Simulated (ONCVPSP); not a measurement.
# Pseudopotential generation for magnesium: ONCV, PBEsol

Task: generate the file, and judge it by its errors in other configurations, its logarithmic derivatives, its ghosts and its cutoff.

Method: ONCVPSP 4.0.1.1 (patched build), PBEsol, scalar-relativistic.

### Step 1. Settings

Typed settings, in words:

- element: magnesium (Mg, Z = 12)
- type: optimised norm-conserving Vanderbilt (ONCV)
- frozen core: [He]
- valence charge: 10
- reference configuration: 2s2 2p6 3s1.75 3p0.25
- partial waves: 2s+3s: rc 1.45 bohr, ncon 3, nbas 7, qcut 6.3 1/bohr, 2 projectors; 2p+3p: rc 1.25 bohr, ncon 4, nbas 8, qcut 13.8 1/bohr, 3 projectors, debl 0.2 Ha; d scattering state at 0.27 Ha: rc 1.10 bohr, ncon 4, nbas 7, qcut 9.7 1/bohr, 3 projectors, debl 1 Ha
- local potential: polynomial inside 1.00 bohr (lpopt 5, dvloc0 0 Ha)
- core correction: Teter function, fcfact 2, rcfact 1.3

The nodes and maxima of the atom's own shells, from an earlier all-electron run, set the scale for the radii.

All-electron outer shells of the reference configuration (PBEsol, scalar-relativistic, ld1.x):

```json
{"shell": "1s", "level (eV)": "-1257.20", "outermost node (bohr)": "–", "outermost maximum (bohr)": "0.09"}
{"shell": "2s", "level (eV)": "-80.14", "outermost node (bohr)": "0.18", "outermost maximum (bohr)": "0.55"}
{"shell": "2p", "level (eV)": "-47.09", "outermost node (bohr)": "–", "outermost maximum (bohr)": "0.48"}
{"shell": "3s", "level (eV)": "-4.94", "outermost node (bohr)": "0.90", "outermost maximum (bohr)": "2.53"}
{"shell": "3p", "level (eV)": "-1.52", "outermost node (bohr)": "0.96", "outermost maximum (bohr)": "3.46"}
```

### Step 2. The generation run

Mg.dat reads:

```
# ATOM AND REFERENCE CONFIGURATION
# atsym  z   nc   nv     iexc    psfile
  Mg 12.00    1    4  -116133      upf
#
#   n    l    f
    1    0    2.00
    2    0    2.00
    2    1    6.00
    3    0    1.75
    3    1    0.25
#
# PSEUDOPOTENTIAL AND OPTIMIZATION
# lmax
    2
#
#   l,   rc,      ep,       ncon, nbas, qcut
    0    1.45    0.00    3    7    6.30
    1    1.25    0.00    4    8   13.80
    2    1.10    0.27    4    7    9.70
#
# LOCAL POTENTIAL
# lloc, lpopt,  rc(5),   dvloc0
    4    5    1.00    0.00
#
# VANDERBILT-KLEINMAN-BYLANDER PROJECTORs
# l, nproj, debl
    0    2    1.90
    1    3    0.20
    2    3    1.00
#
# MODEL CORE CHARGE
# icmod, fcfact, rcfact
    3    2.00    1.30
#
# LOG DERIVATIVE ANALYSIS
# epsh1, epsh2, depsh
   -4.00    5.00    0.02
#
# OUTPUT GRID
# rlmax, drl
    6.00    0.01
#
# TEST CONFIGURATIONS
# ncnf
    4
# nvcnf
#   n    l    f
    4
    2    0    2.00
    2    1    6.00
    3    0    2.00
    3    1    0.00
#
    4
    2    0    2.00
    2    1    6.00
    3    0    1.00
    3    1    0.00
#
    4
    2    0    2.00
    2    1    6.00
    3    0    0.00
    3    1    0.00
#
    4
    2    0    2.00
    2    1    6.00
    3    0    0.00
    3    1    1.00
#
```

On the command line:

```bash
$ oncvpsp.x < Mg.dat > Mg.out
```

Output in Mg.out (without the consistency checks and plot data):

```text
ONCVPSP  (Optimized Norm-Conservinng Vanderbilt PSeudopotential)
scalar-relativistic version 4.0.1.1, modified

#   n    l    f        energy (Ha)
    1    0    2.00    -4.6201135E+01
    2    0    2.00    -2.9450627E+00
    2    1    6.00    -1.7306515E+00
    3    0    1.75    -1.8159725E-01
    3    1    0.25    -5.5713866E-02

Reference configufation results
  iterations    26
  all-electron total energy (Ha)   -1.99809132D+02

Begin loop to  construct optimized pseudo wave functions
and semi-local pseudopoentials for all angular momenta

Calculating optimized projector #   1

 for l=   0

    Fraction of norm inside rc  0.976075
    Optimizing pswf for qcut=   6.29 a_B^-1,  ecut=  19.80 Ha
    Residual kinetic energy error=  1.06D-04 Ha

    Energy error per electron        Cutoff
         Ha          eV             Ha
         0.01000     0.27211       12.93
         0.00100     0.02721       16.55
         0.00010     0.00272       20.45
         0.00001     0.00027       68.25

Calculating optimized projector #   2

 for l=   0

    Fraction of norm inside rc  0.051186
    Optimizing pswf for qcut=   6.29 a_B^-1,  ecut=  19.80 Ha
    Residual kinetic energy error=  1.58D-05 Ha

    Energy error per electron        Cutoff
         Ha          eV             Ha
         0.01000     0.27211        9.08
         0.00100     0.02721       13.59
         0.00010     0.00272       17.29
         0.00001     0.00027       20.59

   Wellstate for l =  1  n =  4
     eigenvalue =   0.1443
     asymptotic potential =   0.6443
     half-point radius = 13.4197

Calculating optimized projector #   1

 for l=   1

    Fraction of norm inside rc  0.922032
    Optimizing pswf for qcut=  13.82 a_B^-1,  ecut=  95.44 Ha
    Residual kinetic energy error=  7.98D-09 Ha

    Energy error per electron        Cutoff
         Ha          eV             Ha
         0.01000     0.27211       49.60
         0.00100     0.02721       61.05
         0.00010     0.00272       70.54
         0.00001     0.00027       78.50

Calculating optimized projector #   2

 for l=   1

    Fraction of norm inside rc  0.013497
    Optimizing pswf for qcut=  13.82 a_B^-1,  ecut=  95.44 Ha
    Residual kinetic energy error=  2.39D-09 Ha

    Energy error per electron        Cutoff
         Ha          eV             Ha
         0.01000     0.27211       29.30
         0.00100     0.02721       45.50
         0.00010     0.00272       58.91
         0.00001     0.00027       70.18

Calculating optimized projector #   3

 for l=   1

    Fraction of norm inside rc  0.011271
    Optimizing pswf for qcut=  13.82 a_B^-1,  ecut=  95.44 Ha
    Residual kinetic energy error=  2.42D-09 Ha

    Energy error per electron        Cutoff
         Ha          eV             Ha
         0.01000     0.27211       28.27
         0.00100     0.02721       44.78
         0.00010     0.00272       58.44
         0.00001     0.00027       69.94

   Wellstate for l =  2  n =  3
     eigenvalue =   0.2700
     asymptotic potential =   0.7700
     half-point radius =  5.8306

   Wellstate for l =  2  n =  4
     eigenvalue =   1.2700
     asymptotic potential =   1.7700
     half-point radius =  4.1264

   Wellstate for l =  2  n =  5
     eigenvalue =   2.2700
     asymptotic potential =   2.7700
     half-point radius =  4.1797

Calculating optimized projector #   1

 for l=   2

    Fraction of norm inside rc  0.006014
    Optimizing pswf for qcut=   9.71 a_B^-1,  ecut=  47.11 Ha
    Residual kinetic energy error=  1.35D-06 Ha

    Energy error per electron        Cutoff
         Ha          eV             Ha
         0.01000     0.27211        3.40
         0.00100     0.02721       12.15
         0.00010     0.00272       25.94
         0.00001     0.00027       37.59

Calculating optimized projector #   2

 for l=   2

    Fraction of norm inside rc  0.044177
    Optimizing pswf for qcut=   9.71 a_B^-1,  ecut=  47.11 Ha
    Residual kinetic energy error=  1.65D-05 Ha

    Energy error per electron        Cutoff
         Ha          eV             Ha
         0.01000     0.27211       12.97
         0.00100     0.02721       26.92
         0.00010     0.00272       39.16
         0.00001     0.00027       49.42

Calculating optimized projector #   3

 for l=   2

    Fraction of norm inside rc  0.062633
    Optimizing pswf for qcut=   9.71 a_B^-1,  ecut=  47.11 Ha
    Residual kinetic energy error=  4.76D-05 Ha

    Energy error per electron        Cutoff
         Ha          eV             Ha
         0.01000     0.27211       17.65
         0.00100     0.02721       31.78
         0.00010     0.00272       43.64
         0.00001     0.00027       77.87

Construct Vanderbilt / Kleinmman-Bylander projectors

B matrix Hermiticity error, ll=   0
   1   2    1.4958E-04

  Orthonormal projector coefficients  4.0067E+00 -4.2142E-01

B matrix Hermiticity error, ll=   1
   1   2    5.5739E-05
   1   3   -5.6778E-05
   2   3    1.0126E-06

  Orthonormal projector coefficients -1.3962E+01 -6.1599E+00 -1.0754E+00

B matrix Hermiticity error, ll=   2
   1   2    2.6926E-06
   1   3   -7.4627E-06
   2   3    1.1664E-05

  Orthonormal projector coefficients -1.0387E+02 -4.2906E+00 -8.7125E-01

Model core correction analysis
  based on d2Exc/dn_idn_j

d2excae - all-electron derivatives

   -6.852226D-02   -6.205595D-02   -2.739084D-03   -1.019884D-03
   -6.205697D-02   -6.532813D-02   -3.337823D-03   -1.388263D-03
   -2.738597D-03   -3.337374D-03   -3.939788D-02   -2.869762D-02
   -1.019941D-03   -1.388382D-03   -2.868513D-02   -3.368012D-02

d2excps - pseudofunction derivatives with no core correction

   -6.908045D-02   -6.406036D-02   -2.947237D-03   -1.123888D-03
   -6.406088D-02   -6.520243D-02   -3.392756D-03   -1.375775D-03
   -2.947069D-03   -3.392316D-03   -3.940820D-02   -2.869987D-02
   -1.123954D-03   -1.375901D-03   -2.868738D-02   -3.367914D-02

rms 2nd derivative error    7.278207E-04

rmatch, rhocmatch    0.2351   54.4953

Teter function model core charge with specified parameters

d2excps - pseudofunction derivatives with core correction

   -6.511668D-02   -6.347557D-02   -2.713278D-03   -1.107490D-03
   -6.347556D-02   -6.478252D-02   -3.361034D-03   -1.364876D-03
   -2.712751D-03   -3.360592D-03   -3.939434D-02   -2.869897D-02
   -1.107538D-03   -1.365006D-03   -2.868648D-02   -3.367885D-02

rms 2nd derivative error    9.981932E-04

Pseudoatom total energy  -61.715212

Diagnostic tests using Vanderbilt-Kleinman-Bylander pseudopotentials
  1 or more projectors used as specified by nproj input data

   l    rcore       rmatch      e in        delta e   norm test  slope test

   0   1.4576627   1.5019205  -2.9450627  -0.0000176   1.0000635   1.0000393
   0   1.4576627   1.5019205  -0.1815973   0.0000029   1.0000284   1.0000098

   1   1.2551844   1.2932945  -1.7306515  -0.0000038   1.0001046   1.0001121
   1   1.2551844   1.2932945  -0.0557139   0.0000017   1.0000396   1.0000387
   1   1.2551844   1.2932945   0.1442861   0.0000050   1.0001920   1.0001920

   2   1.1004035   1.1338141   0.2700000   0.0000193   1.0000677   1.0000677
   2   1.1004035   1.1338141   1.2700000   0.0000293   1.0000957   1.0000957
   2   1.1004035   1.1338141   2.2700000  -0.0003499   1.0078315   1.0078315

 Testing for bound ghosts
   n   l    E NL Schr. Eq   E Basis Diag.   E Cutoff

   1   0       -2.945080       -2.945054     89.56
   2   0       -0.181594       -0.075632     89.56

   2   1       -1.730655       -1.730564    251.30
   3   1       -0.055712        0.289118    251.30

 Testing for highly-localized positive-energy ghosts
       l    <radius>/rc     E Basis Diag.   E Cutoff

       2        0.465681        2.353074    281.67  WARNING - GHOST(+)

       2        0.480622       80.732132    281.67  WARNING - GHOST(+)

Test configuration 0

   n   l     f        eae           eps        diff
   1   0  2.0000  -46.20113516
   2   0  2.0000   -2.94506268   -2.94508029   -1.76D-05
   2   1  6.0000   -1.73065145   -1.73065527   -3.81D-06
   3   0  1.7500   -0.18159725   -0.18159435    2.91D-06
   3   1  0.2500   -0.05571387   -0.05571215    1.72D-06

    Total energies and differences
      AE_ref= -1.99809132D+02  AE_tst= -1.99809132D+02  dif=  0.00D+00
      PS_ref= -6.17152118D+01  PS_tst= -6.17152118D+01  dif= -3.55D-14
      PSP excitation error=  3.55D-14

Test configuration 1

   n   l     f        eae           eps        diff
   1   0  2.0000  -46.18073371
   2   0  2.0000   -2.92500224   -2.92490274    9.95D-05
   2   1  6.0000   -1.71072028   -1.71060102    1.19D-04
   3   0  2.0000   -0.17196491   -0.17195956    5.35D-06

    Total energies and differences
      AE_ref= -1.99809132D+02  AE_tst= -1.99840359D+02  dif= -3.12D-02
      PS_ref= -6.17152118D+01  PS_tst= -6.17464391D+01  dif= -3.12D-02
      PSP excitation error= -2.02D-07

Test configuration 2

   n   l     f        eae           eps        diff
   1   0  2.0000  -46.51888254
   2   0  2.0000   -3.25805783   -3.25835650   -2.99D-04
   2   1  6.0000   -2.04336711   -2.04342716   -6.01D-05
   3   0  1.0000   -0.41564434   -0.41565965   -1.53D-05

    Total energies and differences
      AE_ref= -1.99809132D+02  AE_tst= -1.99549283D+02  dif=  2.60D-01
      PS_ref= -6.17152118D+01  PS_tst= -6.14553559D+01  dif=  2.60D-01
      PSP excitation error= -6.97D-06

Test configuration 3

psatom: WARNING lschvkbb convergence error n,l,iter=   3   1   5
ea(ii),et,emin,emax -6.586393E-02 -7.245032E-02 -7.245032E-02 -7.245032E-02
run_config: WARNING for fully non-local PS atom, stg. 1
 WARNING no output for configuration 4

Test configuration 4

   n   l     f        eae           eps        diff
   1   0  2.0000  -46.58716698
   2   0  2.0000   -3.32562643   -3.32670291   -1.08D-03
   2   1  6.0000   -2.11012964   -2.11111100   -9.81D-04
   3   1  1.0000   -0.28462219   -0.28464690   -2.47D-05

    Total energies and differences
      AE_ref= -1.99809132D+02  AE_tst= -1.99390908D+02  dif=  4.18D-01
      PS_ref= -6.17152118D+01  PS_tst= -6.12969541D+01  dif=  4.18D-01
      PSP excitation error= -3.39D-05
```

Wall time 7.2 s (1 thread of Neoverse-N1, shared host).

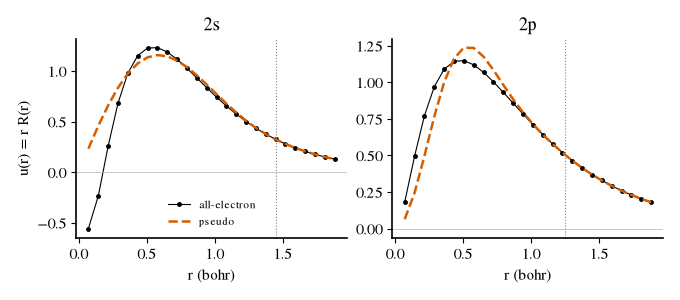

Bound waves of the atom and their pseudo partners (2s, 2p), with the matching radii dotted. The curves join 26 sampled radii.

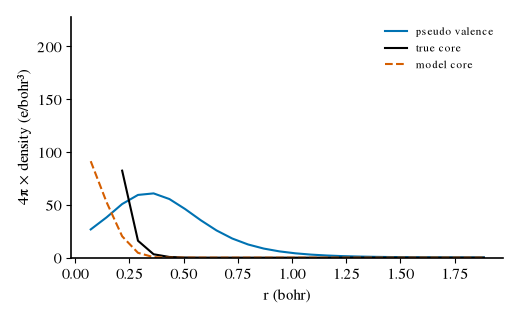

Valence density, true core and model core. The true core is left out near the nucleus, where the program caps it.

### Step 3. The configuration tests of the same run

1 test gave no usable energy difference (2s2 2p6 3s0 3p0).

The tests as a table, with energies relative to 2s2 2p6 3s1.75 3p0.25.

| valence configuration | charge | ΔE all-electron (eV) | error AE − PS (meV) |
| --- | --- | --- | --- |
| 2s2 2p6 3s2 3p0 | 0 | -0.850 | 0.0 |
| 2s2 2p6 3s1 3p0 | +1 | 7.071 | -0.2 |
| 2s2 2p6 3s0 3p1 | +1 | 11.380 | -0.9 |

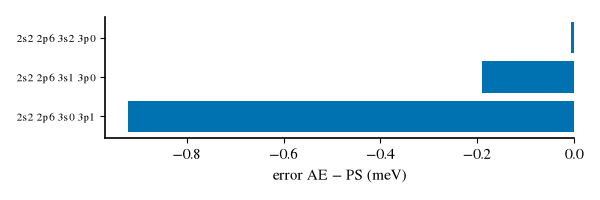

Error of the potential in each test configuration.

### Step 4. Does it scatter like the atom?

Taken from the files of the generation run. The phase is arctan(r·R′/R) of the radial function R, unwrapped, with energies in Ha. A pole is an energy at which the radial function vanishes at the test radius. The pseudo phase is shifted by a multiple of π to meet the all-electron one at the reference energy. Levels narrower than the energy grid can be missing from the poles. The last column is the largest difference on the grid between −0.5 and +0.5 Ha.

| channel | radius (bohr) | reference (Ha) | poles AE | poles PS | window around the reference with phases within 0.05 rad (Ha) | largest difference near zero (rad) |
| --- | --- | --- | --- | --- | --- | --- |
| s | 1.48 | -0.18 | -2.73 | -2.73 | the whole range | 0.000 |
| p | 1.27 | -0.06 | -1.23 | -1.23 | the whole range | 0.000 |
| d | 1.11 | 0.27 | none | 2.29 | below 2.3 | 0.000 |

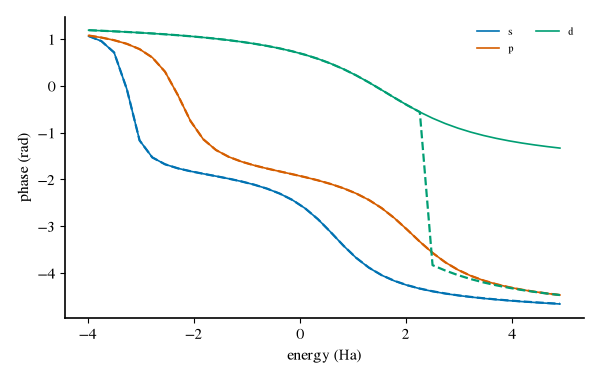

All-electron (solid) and pseudo (dashed) phases against energy.

### Step 5. Plane-wave cutoff and ghosts

Read off the output, the cutoffs (Ha) at which the residual kinetic energy of the hardest occupied pseudo-wave falls to 1 and 0.1 mHa per electron: 61 Ha and 71 Ha.

The program's own ghost test: no bound ghost flagged; GHOST(+) flagged for d at 64.0 eV, d at 2196.8 eV.

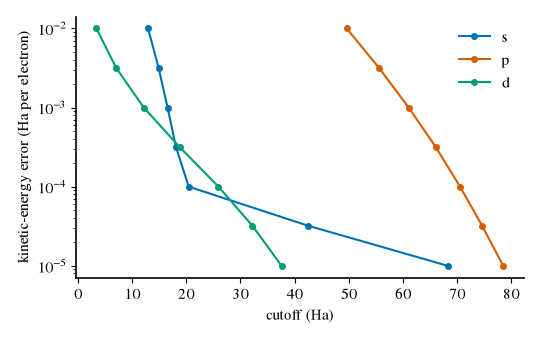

Convergence profile of the first projector's wave in each channel.

### Step 6. Summary of results

```
                                                quantity                                            value
  cutoffs for 1 and 0.1 mHa per electron, occupied waves                                  61 Ha and 71 Ha
                                            bound ghosts                                       none found
                                          GHOST(+) flags                         d at 64 eV, d at 2197 eV
                            largest test error (AE − PS)  -0.9 meV, for 2s2 2p6 3s0 3p1 (1 test unsolved)
largest phase difference near zero energy, channels read                                        0.000 rad
 rms error of d²Exc/dn², without and with the model core                                0.73 and 1.00 mHa
```

By total energies transferability is very good where solved: the largest error is 0.9 meV on 11.4 eV, for 2s2 2p6 3s0 3p1. Of the tests 1 gave no usable energy difference, which is a warning in itself. The potential is hard: the looser tolerance needs 61 Ha. At the looser tolerance the 2p wave is the slowest; 3p needs 46 Ha. It is free of bound ghosts as far as tested. Near zero energy the phases of the channels with partial waves agree within 0.001 rad. The program also flags highly localised states, GHOST(+) (d). All of this concerns the isolated atom, not yet a solid.
